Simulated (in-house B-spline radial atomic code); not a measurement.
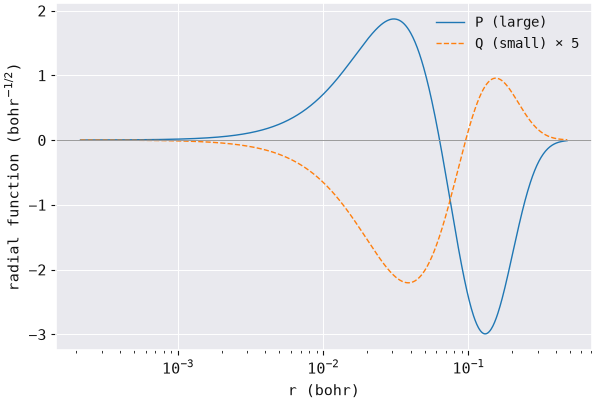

System: the Pu⁸²⁺ ion, configuration 1s1 2s2 2p6 3s2 3p1 (open shells shared over both j by 2j + 1). Theory: Dirac-Hartree-Fock, average of configuration, Fermi nucleus, basis-set limit (computed with an in-house B-spline radial code).

```
Z = 94
electrons = 12.0
configuration = 1s1 2s2 2p6 3s2 3p1
hamiltonian = dirac
method = hf
spin_polarised = False
nucleus = fermi
rms_radius = 5.8948
mass_number = 244
atomic_mass = 244.064204401
speed_of_light = 137.035999084
```

The plot shows the large and small radial components of the 3p3/2 spinor.

Read the plot.

The spinor has κ = −2: the large component has l = 1 and 1 radial node (r = 0.0633 bohr), the small one has l = 2. The small component carries 1.2 % of the norm; ⟨r⟩ = 0.137 bohr and the eigenvalue is −11.36 keV.

The run behind this took 0.31 s of wall time on one thread (processor not recorded).
